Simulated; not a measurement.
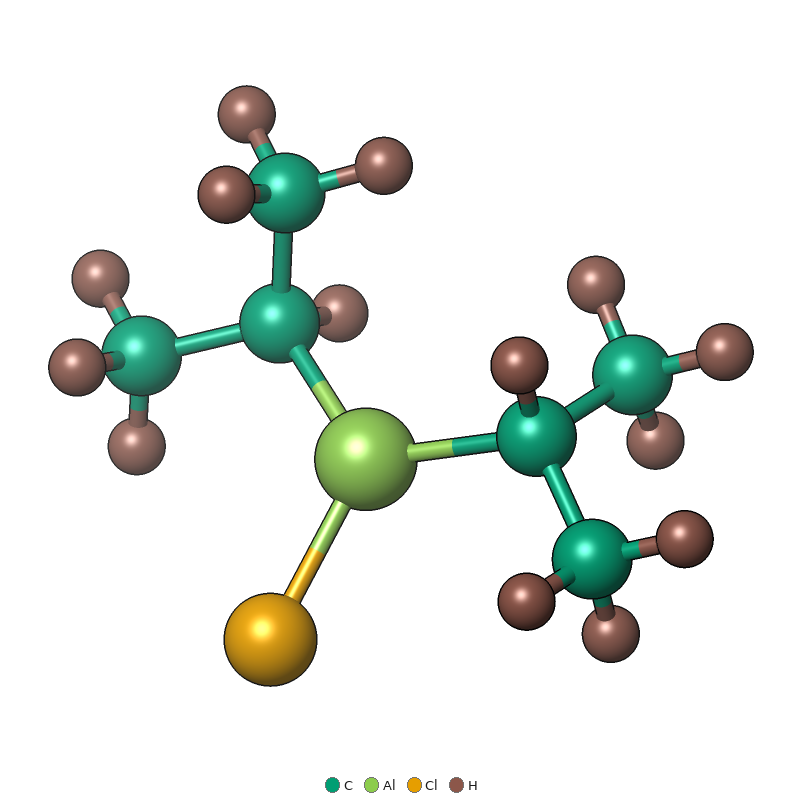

The structure as it stands in the input.

The calculation was set up as follows.

```yaml
crystal:
  periodic: [false, false, false]
  atoms:
    - {symbol: C, position_ang: [-1.199519, -2.594534, 1.134739]}
    - {symbol: C, position_ang: [-1.001911, -1.400877, 0.205379]}
    - {symbol: C, position_ang: [-2.273716, -0.552900, 0.107528]}
    - {symbol: Al, position_ang: [0.549163, -0.275059, 0.638462]}
    - {symbol: Cl, position_ang: [1.870589, -0.927060, 2.157867]}
    - {symbol: C, position_ang: [0.936137, 1.425348, -0.266964]}
    - {symbol: C, position_ang: [2.271328, 2.057797, 0.113726]}
    - {symbol: C, position_ang: [0.804226, 1.270804, -1.785117]}
    - {symbol: H, position_ang: [-1.408236, -2.273033, 2.159621]}
    - {symbol: H, position_ang: [-0.316484, -3.236263, 1.177595]}
    - {symbol: H, position_ang: [-2.046121, -3.212053, 0.811259]}
    - {symbol: H, position_ang: [-0.790388, -1.787754, -0.804028]}
    - {symbol: H, position_ang: [-3.122901, -1.152489, -0.241018]}
    - {symbol: H, position_ang: [-2.558071, -0.141479, 1.081808]}
    - {symbol: H, position_ang: [-2.166793, 0.289420, -0.582530]}
    - {symbol: H, position_ang: [0.133010, 2.103646, 0.061995]}
    - {symbol: H, position_ang: [3.112766, 1.424869, -0.184065]}
    - {symbol: H, position_ang: [2.361194, 2.218363, 1.190544]}
    - {symbol: H, position_ang: [2.405437, 3.027231, -0.381143]}
    - {symbol: H, position_ang: [0.910456, 2.237368, -2.291655]}
    - {symbol: H, position_ang: [1.582213, 0.615745, -2.191293]}
    - {symbol: H, position_ang: [-0.161676, 0.852708, -2.084016]}
basis:
  gaussian: {orbitals: "6-31G*"}
hamiltonian: {xc: {name: revPBE}}
md: {timestep: 1 fs, n_steps: 20, ensemble: nvt_nose_hoover, temperature: 500, initial_velocities: maxwell_boltzmann, seed: 398}
```

Command:

```sh
dft run in.yaml --threads 4 --pin off --events-out ev --progress --plain --max-ram 66560MiB --backend cpu
```

Output (its end):

```
mean field -25564.83417972 eV, -939.4903276378 hartree, gradient 1.1e-5 eV, S^2 0.000000; 1 other end points of the search recorded, 0 dependent functions left out
the calculation of the forces begins
reference -25564.83422895 eV, -939.4903294467 hartree; 40, 40 occupied and 116, 116 virtual orbitals, 2053 factors
md step    20: t =    20.00 fs  T =   262.7 K  F+E_penalty+E_count = -25564.83417972 eV  E_kin = 0.679128 eV  conserved = -25564.16657850 eV  (50 SCF iters)
Total energy: -25564.83422895 eV, -939.4903294467 hartree
Atom 0 at    -1.140157    -2.614028     1.222260 Å, force     0.719586     0.493203    -2.240205 eV/Å
Atom 1 at    -1.002763    -1.408236     0.225113 Å, force    -0.779168     0.484050     0.798847 eV/Å
Atom 2 at    -2.393588    -0.619539     0.101473 Å, force     2.955612     1.298389     1.356186 eV/Å
Atom 3 at     0.529394    -0.214143     0.597751 Å, force     0.093364    -0.001827     0.316566 eV/Å
Atom 4 at     1.836832    -0.948612     2.138846 Å, force     0.234635    -0.030857     0.191872 eV/Å
Atom 5 at     1.033489     1.487985    -0.305165 Å, force    -0.311675    -0.985599     0.047165 eV/Å
Atom 6 at     2.366586     2.089098     0.223215 Å, force     1.713293    -2.262752    -1.356327 eV/Å
Atom 7 at     0.774401     1.240306    -1.832825 Å, force     0.787884     0.344929    -1.291770 eV/Å
Atom 8 at    -1.537391    -2.228845     2.110251 Å, force    -0.646629     0.496787     2.032677 eV/Å
Atom 9 at    -0.189879    -3.107183     1.401291 Å, force     0.498445    -0.162127     0.271932 eV/Å
Atom 10 at    -1.816345    -3.372561     0.844539 Å, force    -0.601905    -0.458493    -0.324639 eV/Å
Atom 11 at    -0.725931    -1.753105    -0.765460 Å, force    -0.038154    -0.558876    -0.867300 eV/Å
Atom 12 at    -3.106341    -1.315910    -0.186760 Å, force    -2.018070    -1.404931    -0.969615 eV/Å
Atom 13 at    -2.662623    -0.272438     1.147004 Å, force     0.024949     0.130882    -0.970389 eV/Å
Atom 14 at    -2.289528     0.232626    -0.629825 Å, force    -0.433063    -0.500009     0.613194 eV/Å
Atom 15 at     0.219549     2.136061    -0.039813 Å, force    -0.879748     0.907114     0.604739 eV/Å
Atom 16 at     3.220388     1.682627    -0.460295 Å, force    -0.987835     0.563451     0.840165 eV/Å
Atom 17 at     2.681285     1.716680     1.238818 Å, force    -0.530400     0.403725    -0.509793 eV/Å
Atom 18 at     2.461191     3.157998     0.174527 Å, force    -0.203739     1.065282     0.012223 eV/Å
Atom 19 at     0.901767     2.209521    -2.417065 Å, force    -0.172246    -0.683841     0.360292 eV/Å
Atom 20 at     1.542500     0.539113    -2.282491 Å, force    -0.513262     0.385387     0.298145 eV/Å
Atom 21 at    -0.256388     0.827183    -2.139788 Å, force     1.088125     0.476110     0.786035 eV/Å
Dipole moment:    -0.336848     0.180482    -0.395651 e Å
```

Self-consistency was reached.

Cost: the run behind this (22 atoms in its input) took 48 s of wall time on 4 threads of AMD EPYC 7R13. The host was shared, so the time is rough. The program was a development build.
